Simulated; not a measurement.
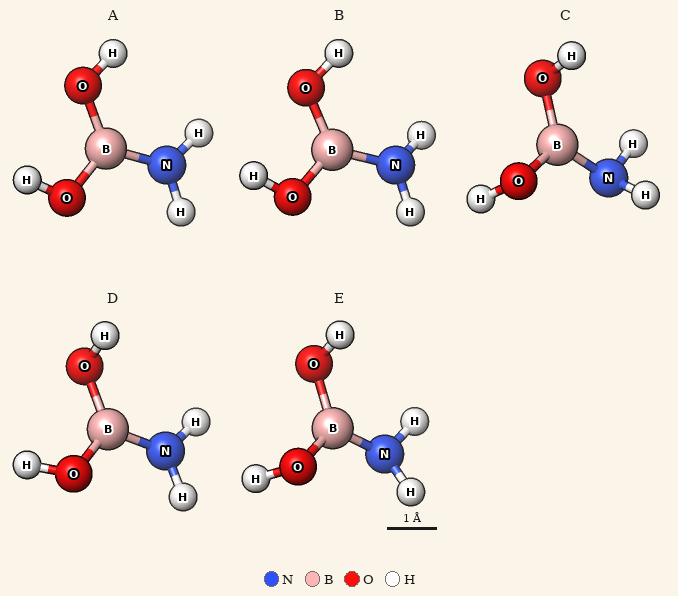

5 geometries from one relaxation of BNH4O2 (coarse preliminary run), in shuffled order. The picture is a ball-and-stick view, seen at a tilt.

The start comes from a force field.

Computed with RKS PBE-D4/def2-SVP. Set-up: force threshold 0.03 eV/Å; at most 200 steps.

Question: Order the frames from highest to lowest energy.

Answer: C, E, D, B, A. They are steps 0, 2, 4, 6, 12, at +26.8 kcal/mol, +15.3 kcal/mol, +6.78 kcal/mol, +1.27 kcal/mol relative to the last. Over 11 accepted moves (12 points after the start) the energy falls by 26.8 kcal/mol. The largest force component goes from 2.1 to 0.003 eV/Å. The line search rejected the trial step at point 8 of the run, counted from 0. The largest moves after the best rigid fit, 0.67 Å, are those of H atoms. Largest moves by element: H 0.67 Å, O 0.52 Å, N 0.40 Å, B 0.10 Å. Some distances before and after: H–N 1.084 → 1.016 Å, B–O 1.431 → 1.382 Å, H–N 1.064 → 1.018 Å, B–N 1.459 → 1.424 Å. Among the angles between lasting bonds that change: B–N–H 109.4° → 125.2°, H–N–H 104.3° → 114.0°, B–N–H 111.6° → 120.9°. Among other motions, groups turn about B–O by about 90°, B–O by about 85°. The run took about 23 core-seconds on a shared host.
